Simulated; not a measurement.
CCl$_{3}$NSi (Si(CN)Cl3)

Input file:

```
crystal:
  periodic: [false, false, false]
  atoms:
    - {symbol: Si, position_ang: [-0.006528, -0.002973, -0.490560]}
    - {symbol: C, position_ang: [0.019350, 0.008024, 1.348624]}
    - {symbol: N, position_ang: [0.033806, 0.014573, 2.507553]}
    - {symbol: Cl, position_ang: [1.913465, -0.001031, -1.149399]}
    - {symbol: Cl, position_ang: [-0.984635, 1.661375, -1.117915]}
    - {symbol: Cl, position_ang: [-0.975458, -1.679979, -1.098292]}
basis:
  gaussian: {orbitals: def2-TZVP, initial_orbitals: start.molden}
hamiltonian: {xc: pbe0, dispersion: d4}
scf: {omitted_lower_state_checks: [starts]}
output: {orbitals: {seedname: orbitals}}
```

Launched as:

```sh
dft run in.yaml --threads 2 --pin off --events-out ev --progress --plain --max-ram 32768MiB --backend cpu
```

Geometry: PBE0-D4/def2-SVP.

These are results of RKS PBE0-D4/def2-TZVP, not measurements.

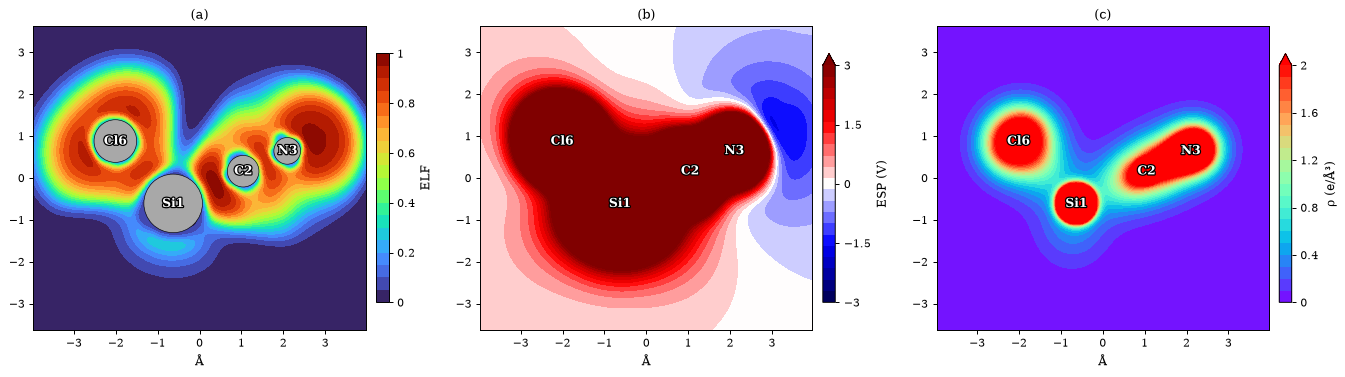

Figure 1. (a) electron localisation function; (b) molecular electrostatic potential; (c) total electron density on the plane of atoms C2, Si1 and Cl6. Grey discs cover the atomic cores in the ELF map.

Interpret the plot.

Answer. Atoms in the plane: Si, C, N and Cl.
C–N (1.16 Å): the density is about 3.7 e/Å³ at the midpoint; the ELF peaks at about 0.90 between the atoms: a short, multiple covalent bond.
C–Si (1.84 Å): ρ is about 0.98 e/Å³ halfway; the ELF peaks at about 1 between the atoms, as expected for localised, covalent bonding.
Si–Cl (2.03 Å): ρ at the midpoint is about 0.96 e/Å³; the ELF peaks at about 0.85 between the atoms; a polar covalent bond.
The ELF also peaks beside Cl6 and N3, away from the bonds: lone-pair regions.
In this plane, outside the dense part of the molecule, the potential is most negative (−1.6 V) near N3.

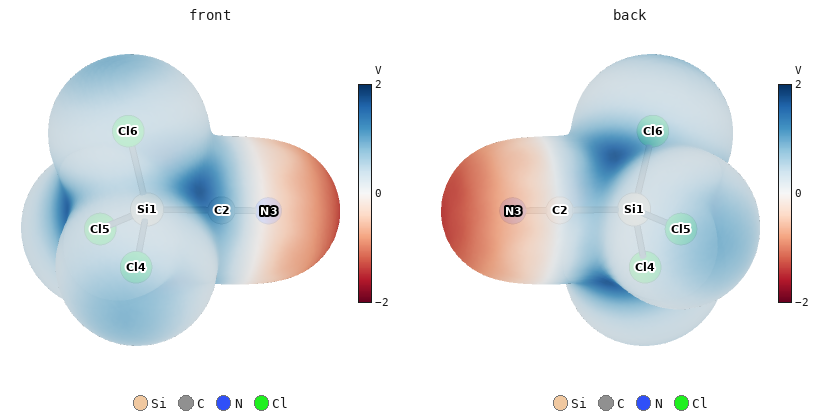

Figure 2. The electrostatic potential painted on the density surface at 0.002 e/bohr³, seen from the front and from behind; the colour scale runs from red (negative) to blue (positive).

Which sites attract a positive test charge, and which a negative one?

Answer. A positive charge is drawn to the negative regions and a negative charge to the positive ones. The most negative region (about −1.3 V) lies over N3, the most positive (about +1.6 V) over Si1. Cl4 shows a σ-hole: about +0.9 V at the tip opposite its bond, against about +0.3 V on its flanks. Cl5 shows a σ-hole: about +0.9 V at the tip opposite its bond, against about +0.3 V on its flanks. Cl6 shows a σ-hole: about +0.9 V at the tip opposite its bond, against about +0.3 V on its flanks. N3 is a likely acceptor of a hydrogen bond.

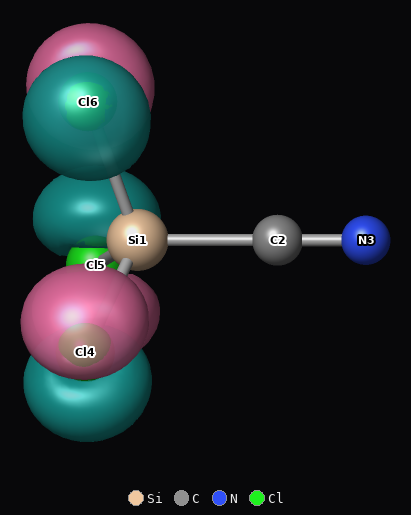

Figure 3. One frontier orbital at ±0.15 Å⁻³ᐟ² (teal and pink are the two phases), seen across its widest extent.

Which orbital is it: HOMO or LUMO?

Answer. The HOMO, at −9.92 eV. Its weight (Hirshfeld) is mainly on Cl4 (about 30 %), Cl5 (about 30 %) and Cl6 (about 30 %); largely a combination of lone pairs on Cl4, Cl5 and Cl6.

Timing: the PBE0-D4/def2-TZVP single point behind this (6 atoms in its input) took 4.3 s of wall time on 2 threads of AMD EPYC 7R13. The host was shared, and the program was a development build.
